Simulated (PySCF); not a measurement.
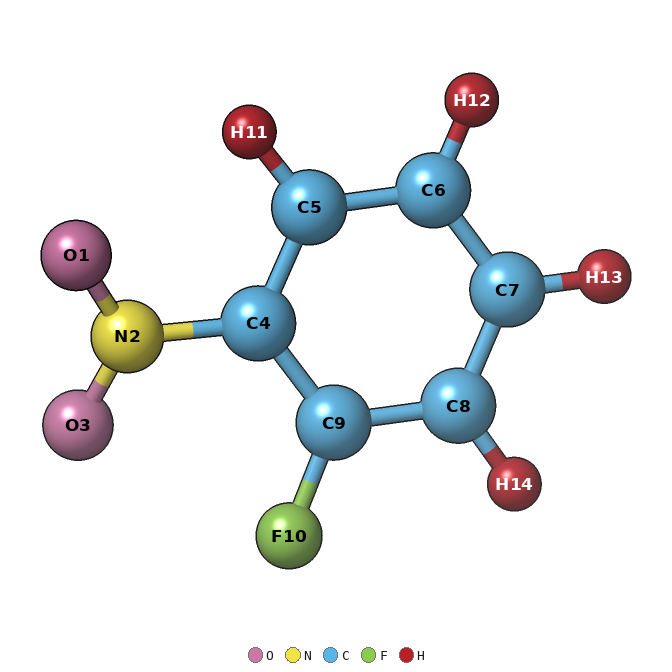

The geometry was computed by an optimisation with GFN2-xTB. No frequency run is at hand to confirm it as a minimum. Electric field gradients from the ground-state density, B3LYP/pcJ-1 (PySCF 2.14.0), non-relativistic apart from any core potentials.

Give the largest field-gradient component, the quadrupole coupling constant and the asymmetry for 17O at O1 (Q = −25.6 mb), 14N at N2 (Q = 20.44 mb), 17O at O3 (Q = −25.6 mb), 2H at H11 (Q = 2.86 mb), 2H at H12 (Q = 2.86 mb).

```tsv
atom	V_zz (a.u.)	e²qQ/h (MHz)	η
O1	−2.307	13.88	0.59
N2	−0.186	−0.895	0.39
O3	−2.415	14.53	0.50
H11	0.308	0.207	0.06
H12	0.318	0.213	0.08
```

Time and hardware: the B3LYP/pcJ-1 indirect spin-spin coupling run behind this (14 atoms in its input) took 65 s on one thread (processor not recorded).
